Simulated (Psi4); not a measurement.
## A ladder of methods for HI (hydrogen iodide)

HI has 2 atoms, charge 0, and is taken as a singlet. As SMILES, `I`. The shape was relaxed beforehand at PBE0/def2-TZVP.

```xyz
2

I    -0.6820    0.2524   -0.3436
H     0.7152   -0.1908    0.3220
```

Quantity: the HOMO–LUMO gap, in eV. The values are calculated.

| level | kind | program | value (eV) | CPU time |
| --- | --- | --- | --- | --- |
| PBE-D4/def2-TZVPP (density fitting, core potential) | GGA | Psi4 | 5.09 | 17 s |
| r2SCAN-D4/def2-TZVPP (density fitting, core potential) | meta-GGA | Psi4 | 5.71 | 34 s |
| B3LYP-D4/def2-TZVPP (density fitting, core potential) | global hybrid | Psi4 | 6.61 | 16 s |
| PBE0-D4/def2-TZVPP (density fitting, core potential) | global hybrid | Psi4 | 7.16 | 16 s |
| wB97M-V/def2-TZVPP (density fitting, core potential) | range-separated hybrid | Psi4 | 11.26 | 39 s |

The values span 5.09 to 11.26 eV. Orbital gaps aren't excitation energies; they tend to grow with the share of exact exchange. Times are those of the runs behind each value, whatever else they computed, on shared processors: orders of magnitude only.

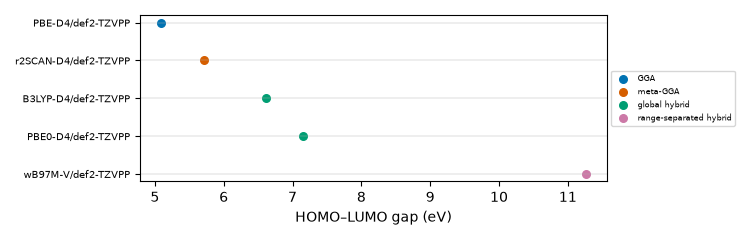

The values of the table, level by level.

Hardware used for the timed runs behind this: 2 threads of Intel Xeon at 2.5 GHz (Skylake/Cascade Lake). The hosts were shared with other jobs.
